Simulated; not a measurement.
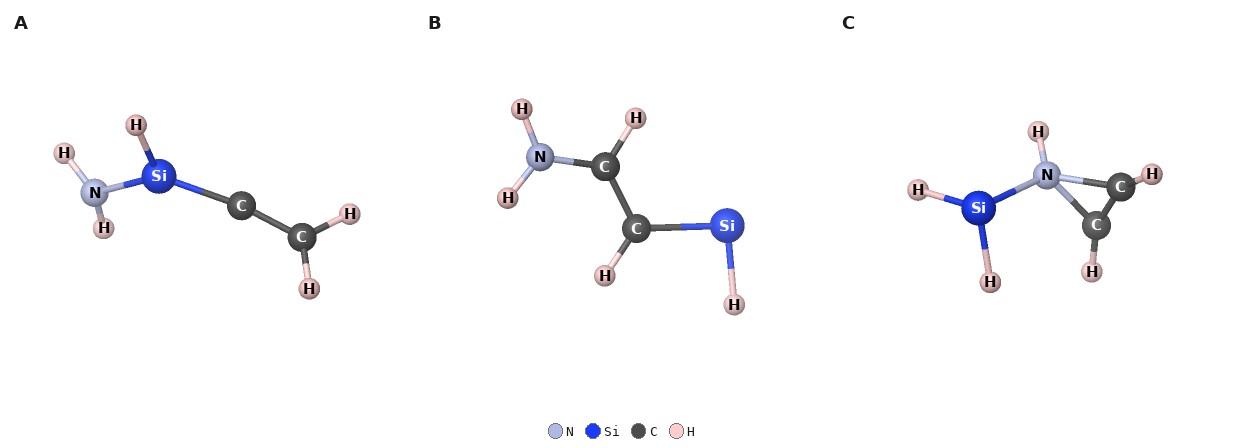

3 stationary structures of one formula. Geometries: PBE-D4/def2-SVP. Electronic energies: PBE-D4/def2-SVP, without zero-point energy. No frequency run is at hand to confirm each as a minimum. Each is one conformer, not always the lowest.

**Which structure is the most stable?**

B is lowest; A lies 0.258 eV above it, C lies 2.739 eV above it.

Run times: 3 timed runs behind this (inputs of 9 atoms) needed 22 to 45 s of wall time each, on 2 threads of Arm Neoverse V1. The hosts were shared, so the times are rough. The program was a development build.
